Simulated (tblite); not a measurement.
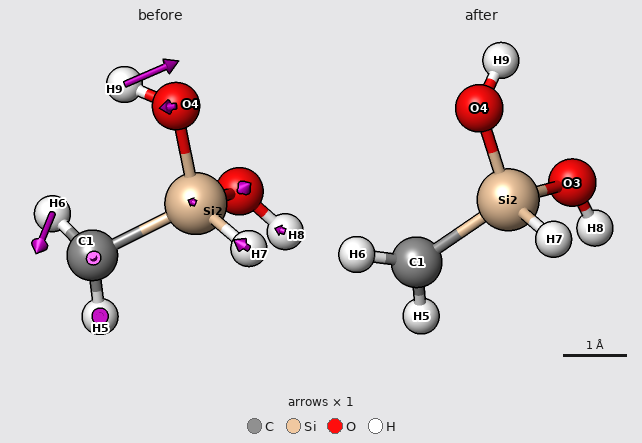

The structure of CH₅O₂Si (multiplicity 2) before (left) and after (right) a relaxation, at one scale. The purple arrows give the displacements, at their true length.

Style: ball-and-stick. Shown at a tilt.

Theory: GFN2-xTB geometry optimisation, gas phase in tblite 0.8.0. 

**Describe what moved and what it gained.**

The atom that moves furthest after the best rigid fit is H6 (1.04 Å). By element the largest moves are H 1.04 Å, O 0.35 Å, C 0.34 Å, Si 0.15 Å. Some distances before and after: Si2–O4 1.716 → 1.623 Å, O3–H8 1.000 → 0.951 Å, Si2–O3 1.687 → 1.638 Å, O4–H9 0.990 → 0.953 Å. Among the angles between lasting bonds that change: Si2–C1–H6 108.2° → 121.7°, Si2–C1–H5 110.4° → 123.1°, Si2–O4–H9 108.7° → 118.6°. Among other motions, groups turn about Si2–O4 by about 85°, Si2–O3 by about 45°. After 79 geometry steps the energy has fallen by 68.0 kJ/mol.

Time and hardware: the GFN2-xTB geometry optimisation behind this (9 atoms in its input) took 0.25 s of wall time on one thread of Intel Xeon Platinum 8581C, with a peak memory of 0.18 GiB. The host was shared with other jobs, which can slow a run.
